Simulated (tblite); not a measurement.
# GFN2-xTB run of GePH4Cl (SMILES [PH2][GeH2][Cl])

We compute a geometry optimisation of GePH4Cl. 

The calculation is run with tblite 0.8.0.

19 further runs of the same task are left out: 19 set aside as unsound or not needed.

## (1) The structure to begin with

GePH4Cl: 7 atoms, total charge 0, spin state singlet. As SMILES, `[PH2][GeH2][Cl]`. The shape comes from GFN2-xTB, which is rough for such elements, and wasn't checked as a minimum. This is one conformer, not always the lowest. The run starts from this shape.

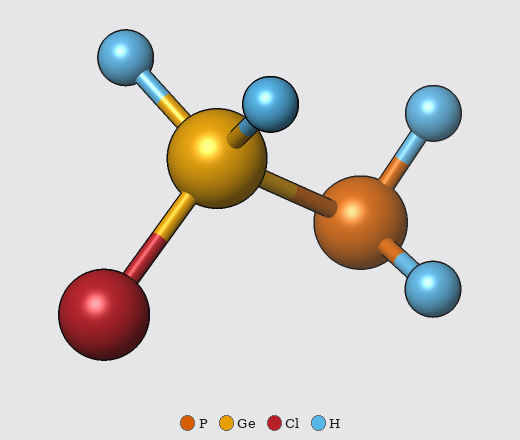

The structure, seen from a chosen angle (phosphorus orange, germanium amber, chlorine red, hydrogen blue).

## (2) A structure relaxation at GFN2-xTB

input.xyz

```xyz
7

P     -0.848280     0.159240    -1.350800
Ge     0.627510    -0.161770     0.396700
Cl     1.884440     1.522000     0.563350
H     -1.663390    -0.887510    -0.937300
H     -1.581720     1.096660    -0.630550
H      0.036210    -0.374130     1.787390
H      1.545220    -1.354480     0.171220
```

xtb_job.py

```python
"""GFN2-xTB geometry optimisation"""
import json
import numpy as np
from tblite.interface import Calculator
from tblite.interface import symbols_to_numbers
from scipy.optimize import minimize

symbols = list(map(str, np.loadtxt("input.xyz", skiprows=2, usecols=0, dtype=str, ndmin=1)))
numbers = np.array(symbols_to_numbers(symbols))
positions = np.loadtxt("input.xyz", skiprows=2, usecols=(1, 2, 3), ndmin=2) / 0.5291772

tb = Calculator("GFN2-xTB", numbers, positions, charge=0, uhf=0)
tb.set("verbosity", 0)
tb.set("accuracy", 0.01)
last, frames, energies, grads = [None], [], [], []

def fun(x):
    tb.update(x.reshape(-1, 3))
    last[0] = tb.singlepoint(last[0])
    return float(last[0].get('energy')), last[0].get('gradient').ravel()

def show(x):
    e, g = fun(x)
    frames.append(x.reshape(-1, 3).tolist())
    energies.append(e)
    grads.append(g.reshape(-1, 3).tolist())
    print(f"{len(energies) - 1:4d} {e:16.9f} {np.abs(g).max():12.3e} {np.linalg.norm(g):12.3e}")

print("step      energy/Eh       max grad     grad norm")
show(positions.ravel())
opt = minimize(fun, positions.ravel(), jac=True, method="BFGS", callback=show, options={"gtol": 3e-05, "maxiter": 500})
print("converged:", opt.success, "-", opt.message)
fun(opt.x)
sp = last[0]
final = opt.x.reshape(-1, 3)
print("final geometry (angstrom)")
for s, p in zip(symbols, final * 0.529177210903):
    print(f"{s:<2} {p[0]:12.6f} {p[1]:12.6f} {p[2]:12.6f}")
print(f"Energy: {sp.get('energy'):.8f} Eh")
eps = np.atleast_2d(sp.get("orbital-energies")) * 27.211386
occ = np.atleast_2d(sp.get("orbital-occupations"))
filled = occ.sum(axis=0) if eps.shape[0] == 1 else occ[0]
homo = np.nonzero(filled > 0.5)[0].max()
print(f"HOMO {eps[0, homo]:.4f} eV")
if homo + 1 < eps.shape[1]:
    print(f"LUMO {eps[0, homo + 1]:.4f} eV, gap {eps[0, homo + 1] - eps[0, homo]:.4f} eV")
mu = sp.get("dipole") * 2.541746
print(f"dipole: {np.linalg.norm(mu):.4f} D, components " + " ".join(f"{c:.4f}" for c in mu))
q = sp.get("charges")
print("Charges:", " ".join(f"{s}{i + 1}={c:+.4f}" for i, (s, c) in enumerate(zip(symbols, q))))
out = {k: np.asarray(sp.get(k)).tolist() for k in ("energy", "gradient", "charges", "dipole", "orbital-energies", "orbital-occupations")}
out.update(symbols=symbols, positions=(positions * 0.529177210903).tolist(), final=final.tolist(), frames=frames, step_energies=energies, grads=grads, success=bool(opt.success))
json.dump(out, open("results.json", "w"))
```

On the command line:

```bash
$ python xtb_job.py
```

The program printed:

```text
step      energy/Eh       max grad     grad norm
   0    -11.083883699    1.785e-04    3.541e-04
   1    -11.083883815    1.310e-04    3.055e-04
   2    -11.083884017    1.202e-04    2.496e-04
   3    -11.083884316    1.352e-04    3.027e-04
   4    -11.083884546    2.351e-04    4.320e-04
   5    -11.083884851    3.215e-04    5.257e-04
   6    -11.083885349    3.662e-04    5.603e-04
   7    -11.083886058    3.200e-04    5.020e-04
   8    -11.083886524    1.855e-04    4.289e-04
   9    -11.083886872    2.060e-04    4.369e-04
  10    -11.083887268    1.942e-04    5.010e-04
  11    -11.083887842    2.661e-04    5.712e-04
  12    -11.083888605    3.360e-04    5.968e-04
  13    -11.083889362    3.337e-04    5.907e-04
  14    -11.083890045    2.937e-04    6.292e-04
  15    -11.083890875    3.619e-04    7.336e-04
  16    -11.083892193    5.125e-04    8.913e-04
  17    -11.083894264    5.721e-04    1.041e-03
  18    -11.083897074    5.145e-04    1.083e-03
  19    -11.083899172    5.053e-04    9.592e-04
  20    -11.083900804    3.698e-04    8.773e-04
  21    -11.083902275    4.504e-04    9.106e-04
  22    -11.083904279    4.749e-04    1.014e-03
  23    -11.083906655    5.314e-04    1.065e-03
  24    -11.083908793    5.753e-04    9.422e-04
  25    -11.083910258    3.829e-04    7.026e-04
  26    -11.083911141    2.783e-04    5.057e-04
  27    -11.083911657    1.795e-04    4.063e-04
  28    -11.083911994    1.747e-04    3.853e-04
  29    -11.083912308    1.727e-04    4.030e-04
  30    -11.083912733    2.116e-04    4.260e-04
  31    -11.083913240    2.324e-04    3.882e-04
  32    -11.083913602    1.407e-04    2.439e-04
  33    -11.083913713    4.410e-05    1.092e-04
  34    -11.083913730    3.055e-05    6.424e-05
  35    -11.083913736    2.520e-05    4.872e-05
converged: True - Optimization terminated successfully.
final geometry (angstrom)
P     -0.849079     0.114860    -1.356193
Ge     0.628475    -0.177594     0.395266
Cl     1.830608     1.544547     0.581315
H     -1.717296    -0.855681    -0.870878
H     -1.518124     1.135555    -0.688683
H      0.041313    -0.424507     1.782162
H      1.584092    -1.337169     0.157021
Energy: -11.08391374 Eh
HOMO -11.0053 eV
LUMO -5.9352 eV, gap 5.0701 eV
dipole: 2.2248 D, components -1.8954 -1.1078 0.3604
Charges: P1=-0.0716 Ge2=+0.1822 Cl3=-0.1813 H4=+0.0543 H5=+0.0617 H6=-0.0170 H7=-0.0283
```

It took 2.3 s on 1 thread of Intel Xeon at 2.50GHz (Skylake/Cascade Lake), shared host; peak memory 0.08 GiB.

Steps, from the record of the run:

| step | energy from the first frame kept (eV) | largest force (eV/Å) |
| --- | --- | --- |
| 0 | 0.0000 | 0.0094 |
| 2 | 0.0000 | 0.0066 |
| 4 | 0.0000 | 0.0131 |
| 6 | 0.0000 | 0.0199 |
| 8 | -0.0001 | 0.0113 |
| 10 | -0.0001 | 0.0150 |
| 12 | -0.0001 | 0.0225 |
| 14 | -0.0002 | 0.0175 |
| 16 | -0.0002 | 0.0324 |
| 18 | -0.0004 | 0.0347 |
| 20 | -0.0005 | 0.0219 |
| 22 | -0.0006 | 0.0321 |
| 24 | -0.0007 | 0.0320 |
| 26 | -0.0007 | 0.0163 |
| 28 | -0.0008 | 0.0121 |
| 30 | -0.0008 | 0.0116 |
| 32 | -0.0008 | 0.0078 |
| 34 | -0.0008 | 0.0018 |
| 35 | -0.0008 | 0.0014 |

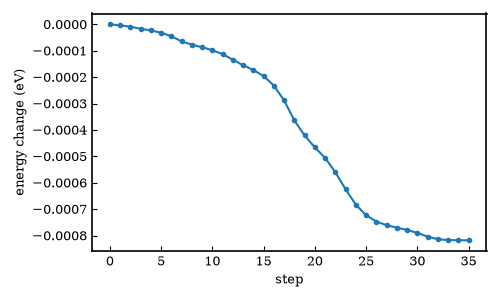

Energy along the run.

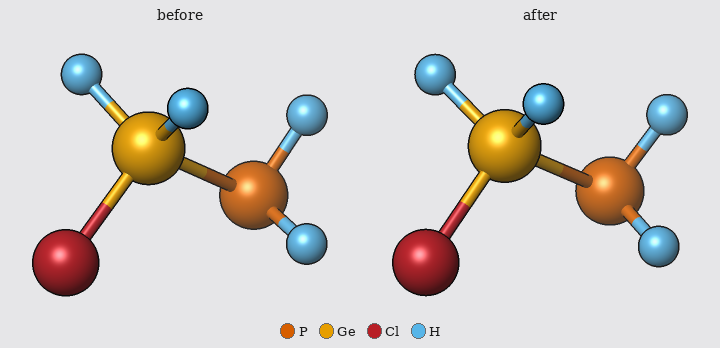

Before and after, at one scale.

After the run. Bond lengths: P1–Ge2 2.310 Å, Ge2–Cl3 2.108 Å, P1–H4 1.390 Å, P1–H5 1.391 Å, Ge2–H6 1.526 Å, Ge2–H7 1.521 Å. Angles: P1–Ge2–Cl3 109.2°, P1–Ge2–H6 117.6°, P1–Ge2–H7 112.3°, Cl3–Ge2–H6 105.7°, Cl3–Ge2–H7 106.2°, Ge2–P1–H4 92.7°, Ge2–P1–H5 92.1°, H6–Ge2–H7 105.1°, H4–P1–H5 92.5°.

## (3) Results

Level: GFN2-xTB.

| quantity | value |
| --- | --- |
| total energy at the end | -11.08391 Eh |
| dipole moment | 2.22 D |
| HOMO energy | -11.01 eV |
| LUMO energy | -5.94 eV |
| HOMO–LUMO gap | 5.07 eV |

What this shows: At the final geometry: Bond lengths: P1–Ge2 2.310 Å, Ge2–Cl3 2.108 Å, P1–H4 1.390 Å, P1–H5 1.391 Å, Ge2–H6 1.526 Å, Ge2–H7 1.521 Å. Angles: P1–Ge2–Cl3 109.2°, P1–Ge2–H6 117.6°, P1–Ge2–H7 112.3°, Cl3–Ge2–H6 105.7°, Cl3–Ge2–H7 106.2°, Ge2–P1–H4 92.7°, Ge2–P1–H5 92.1°, H6–Ge2–H7 105.1°, H4–P1–H5 92.5°. The optimisation took 35 steps and changed the energy by -0.001 eV. Mulliken charges run from -0.18 on Cl3 to +0.18 on Ge2.
